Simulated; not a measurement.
System: CH2BCl···HF.

Input file:

```
crystal:
  periodic: [false, false, false]
  atoms:
    - {symbol: B, position_ang: [0.306523, 0.872404, 0.608370]}
    - {symbol: F, position_ang: [0.579492, -2.179418, -0.196439]}
    - {symbol: C, position_ang: [-0.578404, 0.505987, -0.390383]}
    - {symbol: H, position_ang: [0.237784, -1.300523, -0.225261]}
    - {symbol: Cl, position_ang: [1.392783, 1.264423, 1.813674]}
    - {symbol: H, position_ang: [-0.344642, 0.644669, -1.441122]}
    - {symbol: H, position_ang: [-1.593536, 0.192357, -0.168938]}
basis:
  gaussian: {orbitals: def2-TZVPP}
hamiltonian: {xc: pbe0, dispersion: d4}
output: {orbitals: {seedname: orbitals}}
```

Command:

```sh
dft run in.yaml --threads 2 --pin off --events-out ev --progress --plain --max-ram 4352MiB
```

The product side of a reaction path; geometry: PBE0-D4/def2-TZVP.

Level of theory: RKS PBE0-D4/def2-TZVPP.

**What will maps of the electron density and electron localisation function show?**

C–B (1.38 Å): ρ is about 1.9 e/Å³ halfway; the ELF peaks at about 0.90 between the atoms (a covalent bond).
B–Cl (1.67 Å): ρ at the midpoint is about 1.6 e/Å³; the ELF peaks at about 0.90 between the atoms; a polar covalent bond.
C–H (1.09 Å): ρ at the midpoint is about 2 e/Å³; the ELF climbs to about 1 towards the hydrogen, as it does in any bond to H (an ordinary covalent bond to hydrogen).

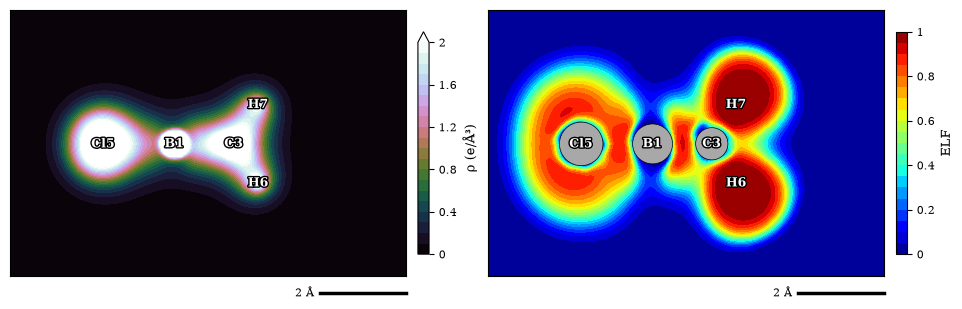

Computed electron density and electron localisation function on the plane of atoms B1, C3 and H6, in this order. Grey discs cover the atomic cores in the ELF map. 

The PBE0-D4/def2-TZVPP run behind this (7 atoms in its input) took 2.6 s of wall time on 2 threads of Intel Xeon Platinum 8259CL. The host was shared, so the time is rough. The program was a development build.
